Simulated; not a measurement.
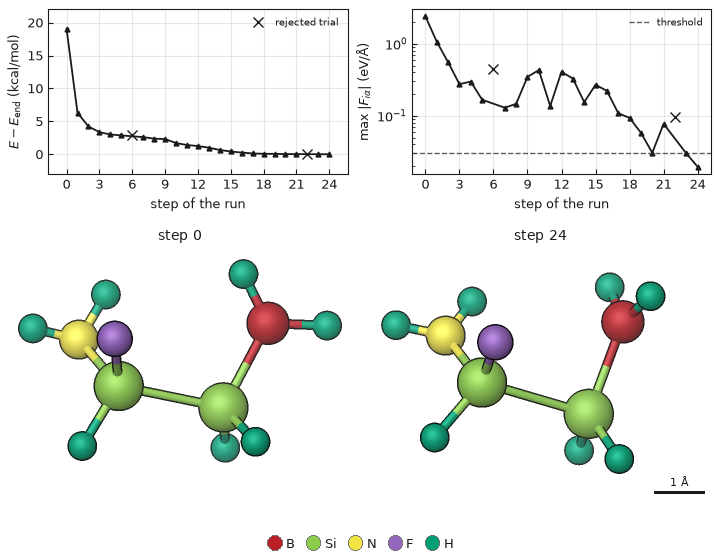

First and last geometry of a relaxation of BSi$_{2}$NH$_{7}$F (coarse preliminary run), with the history of the run. Style: ball-and-stick. Shown at a tilt.

The start comes from a force field.

Theory: RKS PBE-D4/def2-SVP. (force threshold 0.03 eV/Å; at most 200 steps)

**What do the curves and the structures tell?**

It converged. The energy falls by 19.1 kcal/mol in 22 accepted moves (24 points after the start). The largest force component goes from 2.4 to 0.02 eV/Å. The line search rejected the trial steps at points 6, 22 of the run, counted from 0. The atom that moves furthest after the best rigid fit is an H atom (1.57 Å). Largest moves by element: H 1.57 Å, F 0.44 Å, N 0.23 Å, Si 0.22 Å, B 0.12 Å. Some distances before and after: Si–Si 2.210 → 2.375 Å, B–H 1.115 → 1.219 Å, H–Si 1.429 → 1.506 Å, F–Si 1.711 → 1.655 Å. Bond angles that change, for instance: Si–N–H 107.9° → 121.7°, B–Si–Si 107.8° → 94.7°, Si–N–H 112.9° → 121.8°. Among other motions, groups turn about B–Si by about 85°.

```
step  E − E(0), kcal/mol  largest force component, eV/Å      note
   0                0.00                         2.4130          
   1              -12.76                         1.0697          
   2              -14.84                         0.5554          
   3              -15.71                         0.2752          
   4              -16.05                         0.2990          
   5              -16.19                         0.1676          
   6              -16.15                         0.4429  rejected
   7              -16.46                         0.1295          
   8              -16.69                         0.1470          
   9              -16.75                         0.3475          
  10              -17.36                         0.4321          
  11              -17.66                         0.1369          
  12              -17.81                         0.4089          
  13              -18.06                         0.3291          
  14              -18.42                         0.1548          
  15              -18.63                         0.2702          
  16              -18.80                         0.2223          
  17              -18.94                         0.1088          
  18              -18.99                         0.0935          
  19              -19.00                         0.0582          
  20              -19.03                         0.0306          
  21              -19.04                         0.0774          
  22              -19.03                         0.0958  rejected
  23              -19.06                         0.0301          
  24              -19.06                         0.0196
```

Time and hardware: a run of the calculation behind this (12 atoms in its input) took 46 s (wall time) on 4 threads of Intel Xeon Platinum 8488C. The command was `dft run in.yaml --threads 4 --pin off --events-out ev --progress --plain --max-ram 10444MiB`. The host was shared, so the time is rough. The program was a development build.
